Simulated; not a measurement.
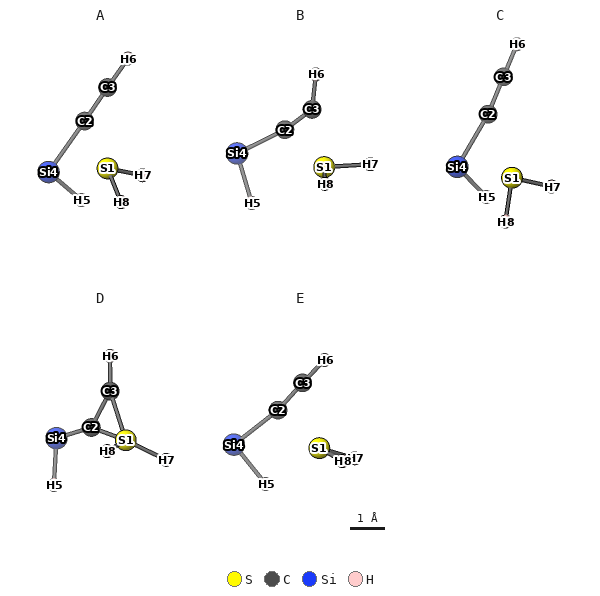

5 geometries from one relaxation of C₂H₄SSi, in shuffled order. Style: ball-and-stick. Shown from a free direction.

It is one of the separated reactants of a reaction.

These are results of RKS PBE-D4/def2-SVP, not measurements. (force threshold 0.03 eV/Å; at most 250 steps)

Order the frames from highest to lowest energy.

Answer. D, B, E, A, C. They are steps 0, 7, 14, 21, 29, at +6.473 eV, +1.297 eV, +0.677 eV, +0.314 eV relative to the last. After 29 geometry steps the energy has fallen by 6.473 eV. The largest force component goes from 3.7 to 0.014 eV/Å. The largest move after the best rigid fit is that of H8, 1.64 Å. Largest moves by element: H 1.64 Å, Si 1.52 Å, C 1.38 Å, S 0.93 Å. Some distances before and after: S1–C3 1.798 → 3.909 Å, S1–C2 1.814 → 3.016 Å, S1–Si4 3.460 → 2.488 Å, C2–Si4 1.718 → 1.874 Å. Bonds break, among them: S1–C2 (1.81 → 3.02 Å), S1–C3 (1.80 → 3.91 Å). Among the angles between lasting bonds that change: C2–C3–H6 136.2° → 179.4°, C3–C2–Si4 135.6° → 172.0°, H7–S1–H8 111.2° → 92.4°.

Cost: the run behind this (8 atoms in its input) took 43 s on 2 threads of Intel Xeon Platinum 8488C. Launch command: `dft run in.yaml --threads 2 --pin off --events-out ev --progress --plain --max-ram 4352MiB`. The host was shared with other jobs. The program was a development build.
